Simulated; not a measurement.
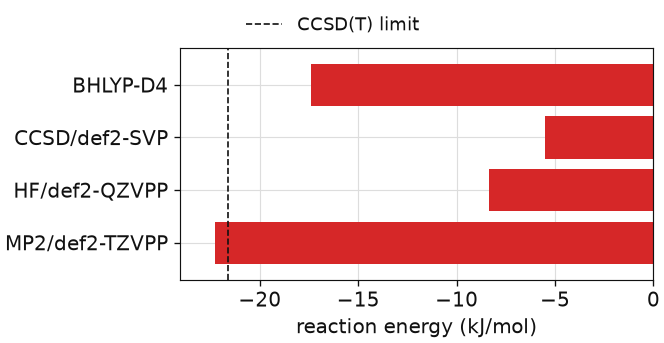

Electronic reaction energy of CH₃FGeO ([F][GeH]1[CH2][O]1) + HCl (Cl) → CH₃ClGeO ([Cl][GeH]1[CH2][O]1) + HF (F) (SMILES in brackets) at several levels (functionals in def2-TZVPP unless a basis is named), isolated molecules at PBE0-D4 triple-zeta geometries, minima by their frequencies, no zero-point or thermal terms. The line is frozen-core CCSD(T) at the basis limit (MP2 extrapolated from triple and quadruple zeta, plus CCSD(T) less MP2 in a smaller set). The distance of CCSD/def2-SVP and MP2/def2-TZVPP to the limit includes basis error. The limit lies 4.6 kJ/mol from CCSD(T)/def2-TZVPP, so the line itself is uncertain by a part of that.

**What range do the values span, the line included?**

From −22.3 kJ/mol (MP2/def2-TZVPP) to −5.5 kJ/mol (CCSD/def2-SVP).

**Which level comes closest to the line (CCSD(T) limit), and which misses most?**

Closest MP2/def2-TZVPP (−22.3 kJ/mol), against −21.6 kJ/mol; farthest CCSD/def2-SVP (−5.5 kJ/mol).

Note: no scalar relativity up to krypton; outer-core shells are correlated without core-valence functions, which makes the correlated values less sure.
